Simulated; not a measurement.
C2H7NO2Si: several calculations on one system

**1. Relaxation**

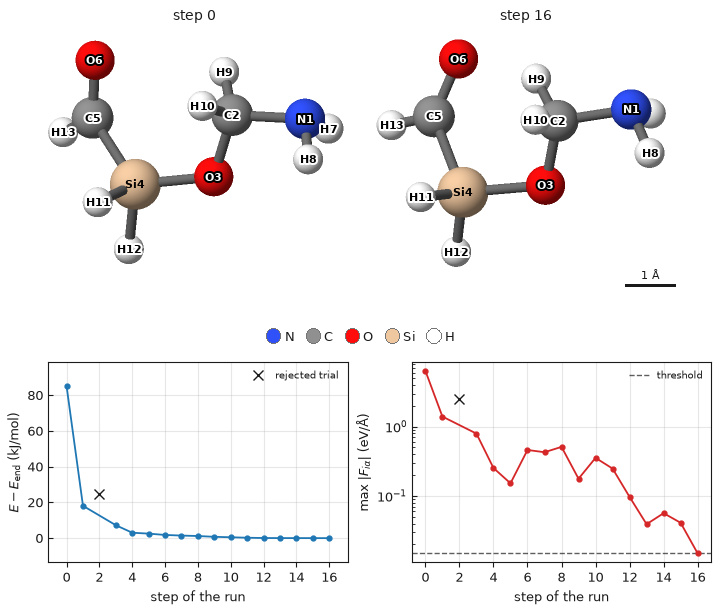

First and last geometry of a relaxation of C₂H₇NO₂Si, with the history of the run. The picture is a ball-and-stick view, seen at a tilt.

The run was meant to prepare an end point of a later path (torsion) calculation, from a guessed geometry; whether the relaxed structure still is that end point isn't judged here.

Computed with RKS CAM-B3LYP/STO-3G.

Input file:
```yaml
crystal:
  periodic: [false, false, false]
  atoms:
    - { symbol: "N", position_ang: [1.8547, -1.8465, -0.0432] }
    - { symbol: C, position_ang: [1.0478, -0.5939, 0.1984] }
    - { symbol: O, position_ang: [-0.3068, -0.8249, -0.2361] }
    - { symbol: Si, position_ang: [-1.3431, 0.3528, 0.118] }
    - { symbol: C, position_ang: [-0.9486, 2.0814, -0.3929] }
    - { symbol: O, position_ang: [0.1197, 2.566, -0.0049] }
    - { symbol: H, position_ang: [1.732, -2.0096, -1.0425] }
    - { symbol: H, position_ang: [1.3593, -2.543, 0.4136] }
    - { symbol: H, position_ang: [1.5066, 0.2485, -0.3251] }
    - { symbol: H, position_ang: [1.1026, -0.3598, 1.2942] }
    - { symbol: H, position_ang: [-1.7251, 0.2686, 1.5971] }
    - { symbol: H, position_ang: [-2.6556, -0.0404, -0.5515] }
    - { symbol: H, position_ang: [-1.7231, 2.6661, -1.0104] }
basis:
  gaussian: { orbitals: STO-3G }
hamiltonian:
  xc: cam_b3lyp
relax:
  f_tol: 0.015
  max_steps: 40
output:
  orbitals: {}
```

Run as
```bash
dft run input.yaml --threads 1 --pin off --max-ram 2048MiB --backend cpu --events-out ev --progress --plain --runs-dir out
```

Question: Did the run converge, and what did it change?

Answer: It converged. Over 15 accepted moves (16 points after the start) the energy falls by 85.1 kJ/mol. The largest force component goes from 6.4 to 0.015 eV/Å. The line search rejected the trial step at point 2 of the run, counted from 0. The atom that moves furthest after the best rigid fit is O6 (0.75 Å). By element the largest moves are O 0.75 Å, H 0.45 Å, N 0.24 Å, C 0.21 Å, Si 0.18 Å. Near-neighbour distances that change, for instance: O3–Si4 1.608 → 1.709 Å, N1–H8 0.969 → 1.056 Å, Si4–H12 1.525 → 1.439 Å, Si4–H11 1.530 → 1.446 Å. Among the angles between lasting bonds that change: H11–Si4–H12 101.3° → 109.8°, O3–Si4–C5 119.2° → 110.7°, Si4–C5–O6 117.7° → 124.9°. Among other motions, groups turn about Si4–C5 by about 25°. Cost: 52 s on 1 thread of Intel(R) Xeon(R) Platinum 8488C (Sapphire Rapids), with other jobs on the host, peak memory 0.16 GiB.

Limits of the set-up: STO-3G is a minimal basis, so the numbers are rough.

**2. Relaxation**

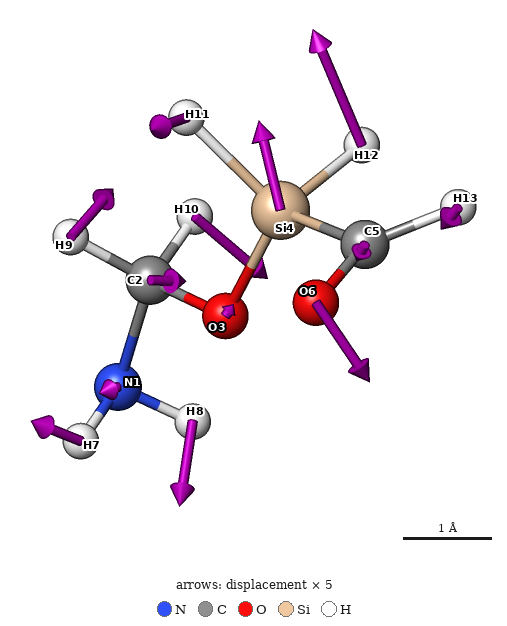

A relaxation of C$_{2}$H$_{7}$NO$_{2}$Si. The starting structure is drawn; purple arrows show the displacements, 5 times their true length. The two geometries are superimposed by the best rigid fit.

Style: ball-and-stick. Shown from a free direction.

The run was meant to prepare an end point of a later path (torsion) calculation, from a guessed geometry; whether the relaxed structure still is that end point isn't judged here.

Method: RKS CAM-B3LYP/STO-3G. Settings: no spin polarisation; force threshold 0.015 eV/Å; at most 40 steps.

### Describe the change and its energy.

The energy falls by 87.8 kJ/mol in 10 accepted moves (13 points after the start). The largest force component goes from 4.8 to 0.0095 eV/Å. The line search rejected the trial steps at points 3, 6, 11 of the run, counted from 0. The largest move after the best rigid fit is that of H12, 0.31 Å. By element the largest moves are H 0.31 Å, O 0.23 Å, Si 0.21 Å, C 0.11 Å, N 0.06 Å. Near-neighbour distances that change, for instance: O3–Si4 1.608 → 1.712 Å, N1–H8 0.969 → 1.056 Å, Si4–H11 1.530 → 1.446 Å, Si4–H12 1.525 → 1.445 Å. Among the angles between lasting bonds that change: O3–Si4–C5 119.2° → 106.7°, Si4–C5–O6 117.7° → 125.5°, H11–Si4–H12 101.3° → 108.3°. Cost: 42 s on 1 thread of Intel(R) Xeon(R) Platinum 8488C (Sapphire Rapids), with other jobs on the host, peak memory 0.21 GiB.

Limits of the set-up: STO-3G is a minimal basis, so the numbers are rough.

**3. Path**

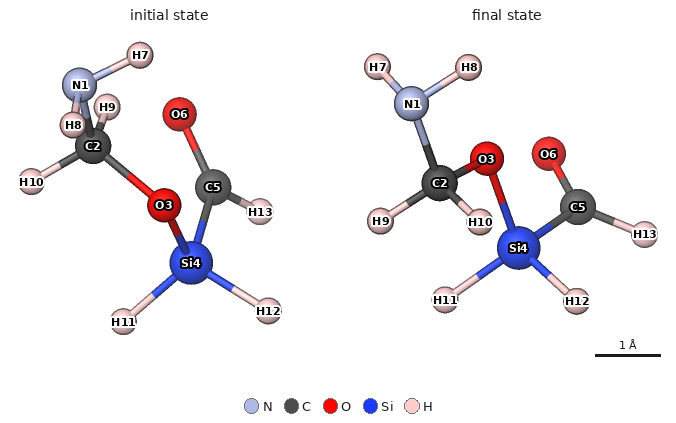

The two relaxed end points of a path for C₂H₇NO₂Si. The picture is a ball-and-stick view, seen from a free direction.

Computed with RKS CAM-B3LYP/STO-3G.

Input file:
```yaml
crystal:
  periodic: [false, false, false]
  atoms:
    - { symbol: "N", position_ang: [1.927413, -1.629923, -0.110182] }
    - { symbol: C, position_ang: [0.924702, -0.626882, 0.367594] }
    - { symbol: O, position_ang: [-0.408632, -0.976201, -0.134626] }
    - { symbol: Si, position_ang: [-1.500966, 0.300401, 0.180129] }
    - { symbol: C, position_ang: [-0.818099, 1.954856, -0.489343] }
    - { symbol: O, position_ang: [0.398751, 2.232591, -0.609718] }
    - { symbol: H, position_ang: [1.834961, -1.63355, -1.161385] }
    - { symbol: H, position_ang: [1.530597, -2.56856, 0.164887] }
    - { symbol: H, position_ang: [1.240473, 0.382331, 0.012191] }
    - { symbol: H, position_ang: [0.951654, -0.633755, 1.48134] }
    - { symbol: H, position_ang: [-1.744067, 0.466932, 1.595912] }
    - { symbol: H, position_ang: [-2.731879, -0.02503, -0.490948] }
    - { symbol: H, position_ang: [-1.584509, 2.722092, -0.791153] }
basis:
  gaussian: { orbitals: STO-3G }
hamiltonian:
  xc: cam_b3lyp
neb:
  order_check: false
  images: 9
  f_tol: 0.05
  max_iterations: 60
  initial_path: idpp
  final_atoms:
    - { symbol: "N", position_ang: [1.82560114, -2.00705961, -0.00374339] }
    - { symbol: C, position_ang: [0.66392495, -1.23969626, 0.55069772] }
    - { symbol: O, position_ang: [0.34855573, -0.11860689, -0.32753258] }
    - { symbol: Si, position_ang: [-0.9597628, 0.79761662, 0.28995787] }
    - { symbol: C, position_ang: [-1.24803735, 2.23306985, -0.93170276] }
    - { symbol: O, position_ang: [-0.37805308, 3.04526208, -1.31761664] }
    - { symbol: H, position_ang: [2.58584325, -1.28786313, -0.14148026] }
    - { symbol: H, position_ang: [1.54724839, -2.2456593, -0.99361217] }
    - { symbol: H, position_ang: [0.94553338, -0.90408462, 1.57537992] }
    - { symbol: H, position_ang: [-0.18913908, -1.95053258, 0.64615829] }
    - { symbol: H, position_ang: [-0.65789515, 1.30753215, 1.60843733] }
    - { symbol: H, position_ang: [-2.16255735, 0.00204086, 0.3756801] }
    - { symbol: H, position_ang: [-2.30086303, 2.33328284, -1.31592543] }
```

Run as
```bash
dft run input.yaml --threads 1 --pin off --max-ram 2048MiB --backend cpu --events-out ev --progress --plain --runs-dir out
```

Question: What barrier does the band find between them, and by what path?

Answer: The highest point, image 5, lies 11.9 kJ/mol above the start and 4.7 kJ/mol above the end; the end is at +7.2 kJ/mol relative to the start. The motion is a rotation about the O3–Si4 bond by about 125°. No bond forms or breaks between the ends. Among the angles between lasting bonds that change up to the highest image: C2–O3–Si4 109.9° → 113.2°, C5–Si4–H12 109.8° → 107.4°. The band converged in 7 iterations, with a climbing image at the top.

Energies of the converged images:

| image | path (Å) | E (kJ/mol) |
| --- | --- | --- |
| 0 | 0.00 | 0.0 |
| 1 | 0.55 | 1.7 |
| 2 | 1.10 | 4.4 |
| 3 | 1.65 | 7.4 |
| 4 | 2.20 | 10.3 |
| 5 | 2.75 | 11.9 |
| 6 | 3.17 | 11.7 |
| 7 | 3.58 | 10.4 |
| 8 | 4.00 | 8.9 |
| 9 | 4.41 | 7.7 |
| 10 | 4.82 | 7.2 |

The geometry at the top of the path:

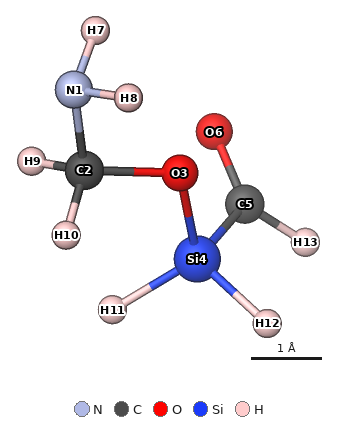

Limits of the set-up: STO-3G is a minimal basis, so the numbers are rough.

The run took 3 min on 1 thread of Intel(R) Xeon(R) Platinum 8488C (Sapphire Rapids) (shared host), peak memory 0.22 GiB.
